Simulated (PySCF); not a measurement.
**C₃H₃CuF₃N (SMILES CC#[N]->[Cu][C](F)(F)F): density, localisation and related maps**

Input file:

```
{"job": {"kind": "uv", "xc": "B3LYP", "basis": "def2-SVPD", "ip": false, "nstates": 15}, "charge": 0, "multiplicity": 1}
Cu     0.011923    -0.019728    -1.314812
N      0.004570    -0.036323     0.562761
C     -0.002011    -0.035410     1.716898
C     -0.010269    -0.032523     3.162975
H     -0.928712     0.448016     3.529993
H      0.861891     0.521168     3.540081
H      0.026827    -1.065384     3.538466
C      0.027784     0.020521    -3.261267
F     -1.052987    -0.560485    -3.848579
F      1.097941    -0.606580    -3.820416
F      0.061093     1.281218    -3.775210
```

Command:

```sh
OMP_NUM_THREADS=1 python probes_run.py task.json out
```

Geometry: PBE0-D3(BJ)/def2-SVP.

These are results of PySCF, B3LYP/def2-SVPD, SCF density, gas phase, not measurements.

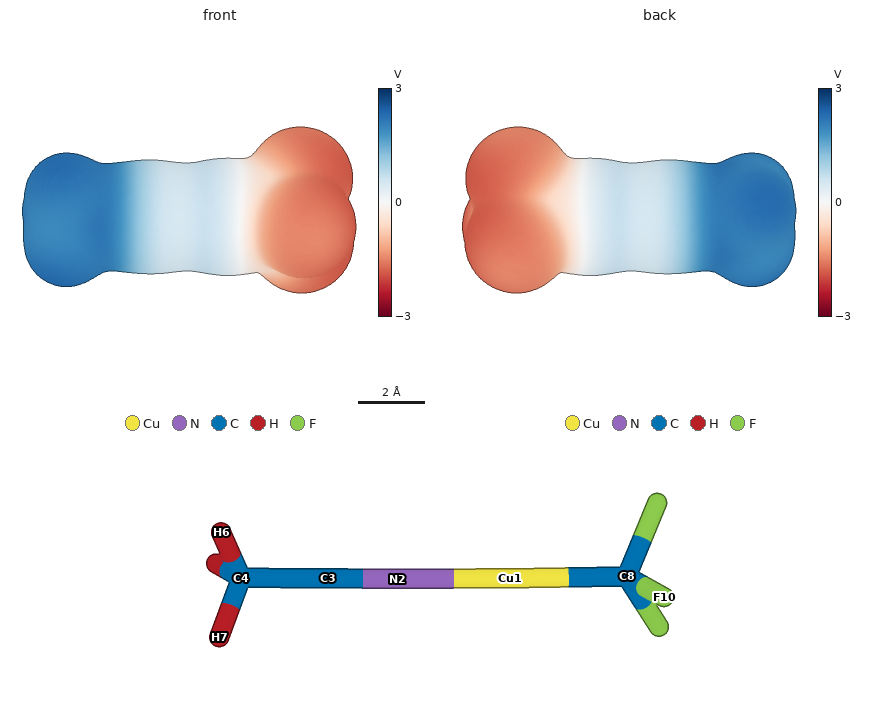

Figure 1. The molecular electrostatic potential painted on the density surface at 0.002 e/bohr³, seen from the front and from behind; red is negative and blue positive. The bare structure is drawn below in the same view.

Question: Where is the surface potential most negative and most positive?

Answer: The most negative region (about −1.8 V, or −42 kcal/mol for a unit charge) lies over F9, F10 and F11, the most positive (about +2.3 V, or +53 kcal/mol for a unit charge) over H5, H6 and H7.

Question: What dipole moment does the calculation give?

Answer: Its dipole moment is 12.25 D.

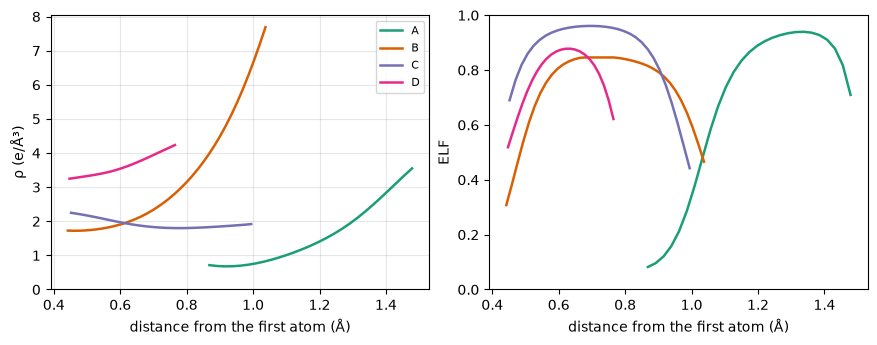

Figure 2. Electron density and ELF along straight lines between neighbouring atoms. The curves leave out the atomic cores.

Question: Which curve belongs to which contact (Cu–N, C–C, C–F and C–N)? The first atom named is at distance zero.

Answer: Curve A: Cu–N (1.88 Å): ρ at the midpoint is about 0.68 e/Å³; the ELF peaks at about 0.95 in the valence shell of N, 0.5 Å from its nucleus, and is about 0.15 at the midpoint. Curve B: C–F (1.36 Å): the density is about 2.2 e/Å³ at the midpoint, with its minimum of 1.7 e/Å³ about 0.5 Å from C; the ELF peaks at about 0.85 between the atoms: a polar covalent bond. Curve C: C–C (1.45 Å): ρ at the midpoint is about 1.8 e/Å³; the ELF peaks at about 0.95 between the atoms: localised, covalent bonding. Curve D: C–N (1.15 Å): ρ at the midpoint is about 3.5 e/Å³; the ELF peaks at about 0.90 between the atoms; a multiple bond.

Time and hardware: the TDDFT B3LYP/def2-SVPD run behind this (11 atoms in its input) took 71 s (wall time) on one thread of Arm Neoverse V1, with a peak memory of 0.92 GiB. The host was shared with other jobs.
